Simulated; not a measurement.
## Quasiparticle gap of MoS2/WS2 (van der Waals superlattice) (P3m1)

How far does one-shot GW move the PBEsol gap of MoS2/WS2 (van der Waals superlattice) (P3m1)?

Method: PBEsol, then G0W0 on it, plane waves, PAW.

The structure was built from a prototype and need not be the compound's stable phase.

## 1. The structure

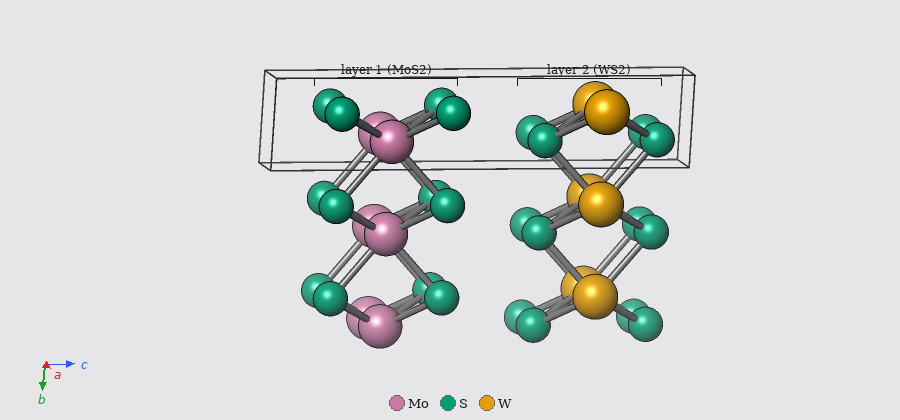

The cell as given, from the side, with the c axis across the page (molybdenum pink, sulfur teal, tungsten orange). 2×3×1 cells are drawn.

The structure was relaxed with PBEsol-D3(BJ). The runs that relaxed it are not among those shown. Spin-orbit coupling is left out unless a step names it.

The logs state that the PAW files were generated under PBE.

## 2. Bands along the symmetry lines

Levels along a band path and on the mesh show where this functional puts the band edges.

This step: DFT, PBEsol, plane waves, PAW; PAW set soft_1.

input.yaml reads:

```yaml
crystal:
  lattice:
    - [3.1121120014, 0.0, 0.0]
    - [-1.5560560007, 2.6951680527, 0.0]
    - [0.0, 0.0, 11.7440162626]
  atoms:
    - { symbol: Mo, position: [0.3333333333, 0.6666666667, 0.2499747247] }
    - { symbol: S, position: [0.6666666667, 0.3333333333, 0.3829651741] }
    - { symbol: S, position: [0.6666666667, 0.3333333333, 0.1169856793] }
    - { symbol: W, position: [0.6666666667, 0.3333333333, 0.750025261] }
    - { symbol: S, position: [0.3333333333, 0.6666666667, 0.8840237041] }
    - { symbol: S, position: [0.3333333333, 0.6666666667, 0.6160254567] }
kpoints:
  mp_grid: { grid: [12, 12, 2] }
  band_path:
    path:
      - [[0.0, 0.0, 0.0], [0.5, 0.0, 0.0], [0.33333333, 0.33333333, 0.0], [0.0, 0.0, 0.0], [0.0, 0.0, 0.5], [0.5, 0.0, 0.5], [0.33333333, 0.33333333, 0.5], [0.0, 0.0, 0.5]]
      - [[0.5, 0.0, 0.5], [0.5, 0.0, 0.0]]
      - [[0.33333333, 0.33333333, 0.5], [0.33333333, 0.33333333, 0.0]]
    npoints: 10
hamiltonian:
  xc: pbesol
  pseudopotentials: { kind: paw, paw: { folder: soft_1 }, xc_functional: pbe }
scf:
  occupations: { method: fermi_dirac, width: 0.02 }
  n_extra_bands: 6
output:
  eigenvalues: true
  write_density: true
  write_potential: true
  elf: true
  volumetric_format: npy
```

The run is started by

```
dft run input.yaml --threads 3 --pin off --max-ram 92160MiB --backend cuda --events-out ev --progress --plain --runs-dir out --devices 1 --max-vram 13GiB
```

Numbers of over 12 decimals in the logs are rounded to 6 here.

The program printed:

```text
scf.n_extra_bands = 6 over 26 filled bands (N_el = 52.0): the run solves 32 bands
GPUs: using 1 of 1 available (devices: 1).
Engine: dft, x86_64-unknown-linux-gnu
Pseudopotentials: kind: paw
Pseudopotential: Mo, paw, valence charge 14, recommended cutoff 420 eV (normal), soft_1/Mo.paw
Pseudopotential: S, paw, valence charge 6, recommended cutoff 420 eV (normal), soft_1/S.paw
Pseudopotential: W, paw, valence charge 14, recommended cutoff 420 eV (normal), soft_1/W.paw
Functional definition: PBEsol
  exchange = pbesol_x
  correlation = pbesol_c
device memory: the entry about to start is reckoned to put 2.5 GiB on a device that reports 57.3 GiB free (of which the cap on the GPU budget leaves the run 13.0 GiB)
GPU FFT provider: cuFFT
GPU libraries: cuBLAS 13.8.2, cuFFT 12.4.0, cuSOLVER 12.3.4
Crystal: 6 atoms, lattice volume = 98.505 Å³
Basis set: ecut = 420 eV, 1899 PW (Γ)
Bands: 32, of which v1, the nominal top of the filled ones, is band 26 counted from 1 (25 counted from 0)
Symmetry: 6 space group operations
Space group: P3m1 (ITA 156), of the structure as read, at distance tolerance 4.6e-5 Å
k-points: 38 of 288 (time reversal used)
Non-local potential: Mo, projectors of the file, l = 0: 3, l = 1: 2, l = 2: 2, l = 3: 1
Non-local potential: S, projectors of the file, l = 0: 2, l = 1: 2, l = 2: 1
Non-local potential: W, projectors of the file, l = 0: 3, l = 1: 2, l = 2: 2, l = 3: 1
PAW form: soft (Blöchl's): semilocal exchange-correlation on the pseudo side does not see the compensation charge
PAW frozen core: Mo, regenerated for the run's functional, and the local potential with it (the file was generated under x = pbe(κ = 0.804, μ = 0.219515), c = pbe(β = 0.066725))
PAW frozen core: S, regenerated for the run's functional, and the local potential with it (the file was generated under x = pbe(κ = 0.804, μ = 0.219515), c = pbe(β = 0.066725))
PAW frozen core: W, regenerated for the run's functional, and the local potential with it (the file was generated under x = pbe(κ = 0.804, μ = 0.219515), c = pbe(β = 0.066725))
PAW one-centre angular grid: Mo, 590 points (default); XC on 64 Gauss nodes
PAW one-centre angular grid: S, 110 points (default); XC on 64 Gauss nodes
PAW one-centre angular grid: W, 590 points (default); XC on 64 Gauss nodes
Initial density: superposition of atomic densities (chi_scale 0.1, normalization cell), built separately for each of the 2 bonded fragments (scf.initial_density.interfragment_charge_transfer: auto; true builds it for the cell as a whole; a typed value also counts as a typed key of the start: scf.initial_density.chi_scale says what that changes, if anything)
Initial wavefunctions: pseudopotential atomic-orbital guess
GPU buffer pool allocated for 46080 grid points (all kernels)
GPU transforms: local potential and band sums: pruned to the plane-wave sphere, on 24×24×80
Functional: x = pbesol(κ = 0.804, μ = 0.123457), c = pbesol(β = 0.046)
SCF iter   1: F=—  HF=-18701.509448 eV  |F-HF|=—  |Δ(HF+E_count)|=         —  Δρ=5.27e-2  dr2=4.14e0  ethr=3.10e-3  ⟨swp⟩=9.9  Hψ=7094  notcnv=0
preconditioner: auto → Resta (q_TF=auto, 2.453 Å⁻¹)  ε∞=7.9  [insulator: Δε(μ)=0.498 eV  Ē_g=8.541 eV  σ=0.020 eV  W_gap=1.00  n_scr=26 (ndim 8)  ℏωp=22.4 eV  f_vac=0.000  D(μ)=0.00/eV (n_scr^D=0)  ε∞_Penn≈7.9]
SCF iter   2: F=—  HF=-18700.549083 eV  |F-HF|=—  |Δ(HF+E_count)|=   9.60e-1  Δρ=2.86e-2  dr2=1.21e0  ethr=3.10e-3  ⟨swp⟩=2.6  Hψ=2249  notcnv=0  defer=19
SCF iter   3: F=—  HF=-18700.200665 eV  |F-HF|=—  |Δ(HF+E_count)|=   3.48e-1  Δρ=5.09e-3  dr2=2.78e-2  ethr=2.32e-3  ⟨swp⟩=2.9  Hψ=2148  notcnv=0  defer=19
SCF iter   4: F=—  HF=-18700.197699 eV  |F-HF|=—  |Δ(HF+E_count)|=   2.97e-3  Δρ=1.41e-3  dr2=2.89e-3  ethr=5.35e-5  ⟨swp⟩=3.0  Hψ=2541  notcnv=0  defer=19
SCF iter   5: F=—  HF=-18700.197663 eV  |F-HF|=—  |Δ(HF+E_count)|=   3.62e-5  Δρ=3.89e-4  dr2=1.97e-4  ethr=5.56e-6  ⟨swp⟩=2.0  Hψ=2093  notcnv=0  defer=19
SCF iter   6: F=—  HF=-18700.197802 eV  |F-HF|=—  |Δ(HF+E_count)|=   1.40e-4  Δρ=8.96e-5  dr2=1.19e-5  ethr=3.79e-7  ⟨swp⟩=2.0  Hψ=1733  notcnv=0  defer=19
SCF iter   7: F=—  HF=-18700.197843 eV  |F-HF|=—  |Δ(HF+E_count)|=   4.08e-5  Δρ=1.94e-5  dr2=4.01e-7  ethr=2.29e-8  ⟨swp⟩=2.0  Hψ=1864  notcnv=0  defer=19
SCF iter   8: F=-18700.197844 eV  HF=-18700.197844 eV  |F-HF|=8.78e-9  |Δ(HF+E_count)|=   3.34e-7  Δρ=3.72e-6  dr2=2.08e-8  ethr=1.92e-10  ⟨swp⟩=7.8  Hψ=4249  notcnv=0
SCF 1 converged in 8 iterations: F = -18700.197844 eV  dr2 = 2.08e-8
  greatest PAW one-centre occupation: 0.999 electrons in one spin orbital (limit 2), on the W atom at site 3 (counted from 0), in its partial waves of l = 0
device memory: the entry about to start is reckoned to put 1.7 GiB on a device that reports 57.3 GiB free (of which the cap on the GPU budget leaves the run 13.0 GiB)
NSCF: frozen V_eff on 93 k-points
SCF converged after 8 iterations
Free energy (F): -18700.197844 eV
Harris-Foulkes:  -18700.197844 eV  (|F-HF|=8.78e-9)
Internal energy: -18700.197844 eV  (E = F + TS)
E sigma→0 (E₀):  -18700.197844 eV
Fermi energy:    13.011720 eV
--- Per-component energies (eV) ---
  E_band       = -280.239106
  E_kinetic    = 1274.547957
  E_local      = -3266.649055  (includes V_loc(G=0)·N_el)
  E_nonlocal   = 266.341560
  E_hartree    = 1297.551567
  E_xc         = -796.997049
  E_vxc        = -785.813567  (∫ρ·V_xc dr)
  E_paw        = -13974.633042  (= ΣΔE_a)
  E_vpaw       = -363.774291  (= ΣTr[D̂ρ^β])
  E_aug_tail   = 0.000194  (compensation charges beyond the density's cutoff)
  E_ewald      = -3501.038931
  E_core_change = 0.678955  (= ΣΔE_core)
  E_smearing   = -0.000000  (= −TS)
  E_closure    = -0.000000  (closes the sum)
  Σ components = -18700.197844   (vs F -18700.197844, Δ=0.00e0)
--- Band table (eV; the first three rows and the last of 38) ---
  k-point 0: bands = [... 22 lower, 10.4824, 11.1327, 11.6211, 12.7354, 14.7281, 14.7281, 14.8838, 14.8838, ... 2 higher]
  k-point 1: bands = [... 22 lower, 10.4630, 10.4630, 12.3804, 12.5114, 14.7111, 14.7111, 14.9239, 14.9239, ... 2 higher]
  k-point 2: bands = [... 22 lower, 10.4776, 11.1637, 11.6955, 12.4447, 14.6142, 14.7415, 14.7569, 14.9147, ... 2 higher]
  k-point 37: bands = [... 22 lower, 9.4684, 9.4726, 11.7500, 11.9189, 13.7116, 14.0680, 14.6818, 15.0380, ... 2 higher]
```

The job ended after 8.4 s (1 × NVIDIA H100 80GB HBM3 (shared by 6 runs) with 3 threads of AMD EPYC 7R13 (Zen 3), shared host; peak memory 0.95 GiB).

Numbers from this step:

```yaml
filled_bands: 26
gap: 0.5885 eV
valence_top_at: Γ
conduction_bottom_at: k = (0.167, 0.167, 0.000)
least_direct_gap: 1.657 eV
```

Over mesh and path the gap is 0.589 eV, from k = Γ to k = (0.167, 0.167, 0.000). The least direct gap found is 1.657 eV, at k = (0.333, 0.333, 0.000).

The electronic bands at the labelled points (eV, zero at the top of the highest nominally filled band):

```csv
point,band 23,band 24,band 25,band 26,band 27,band 28,band 29,band 30
Γ,-2.25,-1.60,-1.11,0.00,1.99,1.99,2.15,2.15
M,-2.05,-1.88,-1.66,-1.61,1.57,1.98,2.41,2.77
K,-2.92,-2.88,-1.05,-0.68,0.97,1.33,1.37,2.66
Γ,-2.25,-1.60,-1.11,0.00,1.99,1.99,2.15,2.15
A,-2.27,-2.27,-0.35,-0.22,1.98,1.98,2.19,2.19
L,-1.90,-1.81,-1.77,-1.67,1.56,2.08,2.40,2.78
H,-3.27,-3.26,-0.99,-0.82,0.98,1.33,1.95,2.30
A,-2.27,-2.27,-0.35,-0.22,1.98,1.98,2.19,2.19
jump to L,-1.90,-1.81,-1.77,-1.67,1.56,2.08,2.40,2.78
M,-2.05,-1.88,-1.66,-1.61,1.57,1.98,2.41,2.77
jump to H,-3.27,-3.26,-0.99,-0.82,0.98,1.33,1.95,2.30
K,-2.92,-2.88,-1.05,-0.68,0.97,1.33,1.37,2.66
```

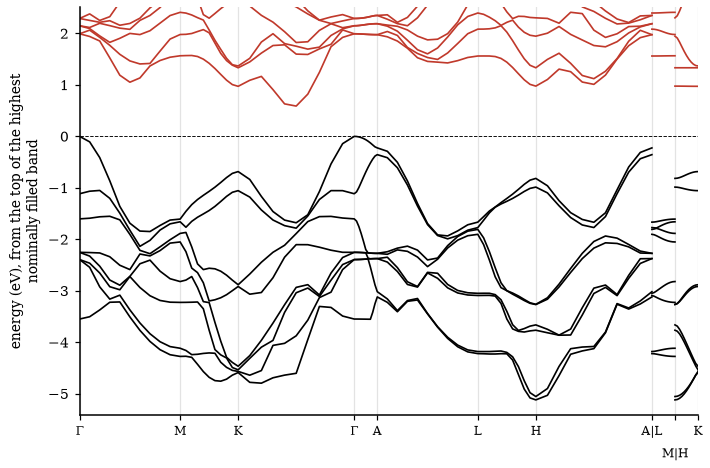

Electronic bands along the path; lines of filled and empty bands in two colours.

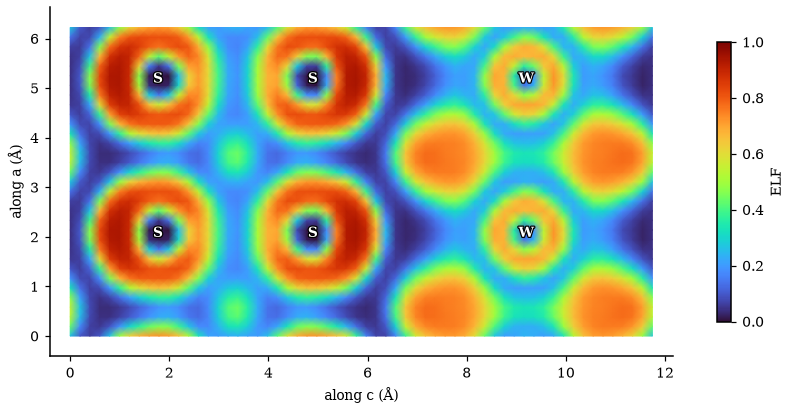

ELF in the ca plane at fractional y = 0.333, with atoms of S and W within 0.2 Å of it. It is the smooth field of the valence electrons, not physical close to the nuclei.

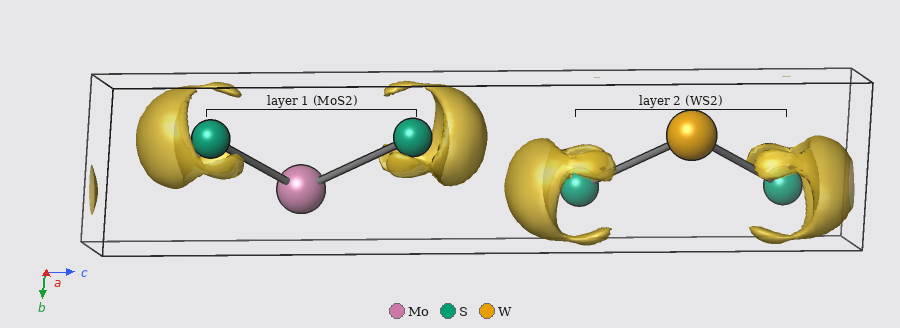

Surface of ELF = 0.85.

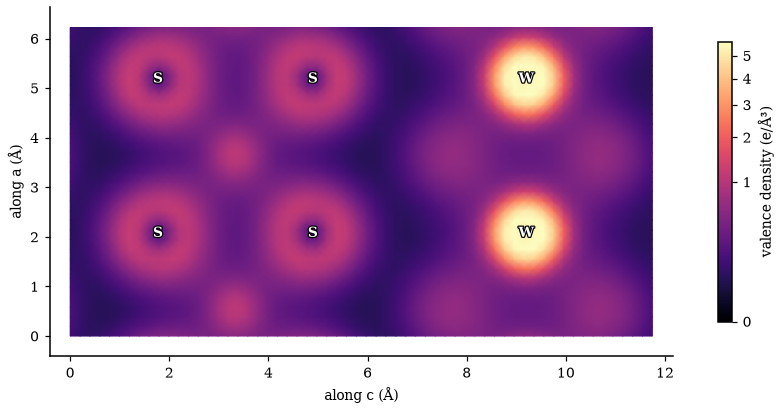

Valence density in the ca plane at fractional y = 0.333, with atoms of S and W within 0.2 Å of it. It is the smooth field of the valence electrons, not physical close to the nuclei. The colour scale is stretched toward low values.

(Part 1 of 2 ends here.)

[Paths, hosts, dates, memory and timing lines, banners, echoed tables and standing remarks are left out of the program output.]

[Logs are printed without paths, hosts, clocks, repeated set-up lines and the standing remarks that a program may print on its own settings, such as how far it seeks lower states.]

[Runs of the session that timed out or met a known fault of the program may be left out.]

[Cells called generated may have been cut or substituted from an entry of the Crystallography Open Database or the Materials Project.]

[Hosts, paths, dates, database ids (printed as entryN), source tags and the programs' standing remarks are cut or masked in the printed files.]

[Where an RPA ε∞ is given, it is that of the G0W0 mesh and is not shown converged in it. Names of k-points follow the symmetry that the program found, which can be lower than the space group named. Band edges on a path are those of the sampled points; other points can move an edge, and change direct to indirect where valleys lie close.]

[Hybrid gaps are those of their k-mesh and are not shown converged in it.]
